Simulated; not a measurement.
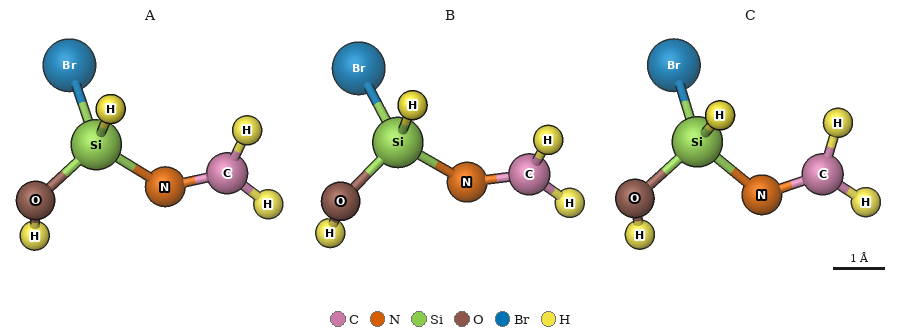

3 geometries from one relaxation of CH₄BrNOSi (coarse preliminary run), in shuffled order. Style: ball-and-stick. Shown face on.

The start comes from a force field.

The calculation used RKS PBE-D4/def2-SVP. (force threshold 0.03 eV/Å; at most 200 steps)

> Put them in the order of the run, from the start to the converged end.

C, A, B. They are steps 0, 3, 13, at +0.502 eV, +0.040 eV relative to the last. The energy falls by 0.502 eV in 10 accepted moves (13 points after the start). Largest force component: 5.1 eV/Å at the start, 0.008 eV/Å at the end. The line search rejected the trial steps at points 4, 10, 12 of the run, counted from 0. The largest move after the best rigid fit is that of an H atom, 0.56 Å. Largest moves by element: H 0.56 Å, N 0.35 Å, Br 0.31 Å, O 0.22 Å, C 0.13 Å, Si 0.05 Å. Some distances before and after: H–O 0.888 → 0.975 Å, Br–Si 2.171 → 2.241 Å, H–Si 1.463 → 1.497 Å, C–H 1.100 → 1.116 Å. Among the angles between lasting bonds that change: N–Si–H 107.2° → 116.5°, N–Si–O 99.7° → 108.7°, C–N–Si 117.6° → 125.6°. Among other motions, groups turn about N–Si by about 30°, O–Si by about 30°.

Timing: the run behind this (9 atoms in its input) took 20 s (wall time) on 4 threads of Arm Neoverse V1. The command was `dft run in.yaml --threads 4 --pin off --events-out ev --progress --plain --max-ram 10444MiB`. The host was shared, and the program was a development build.
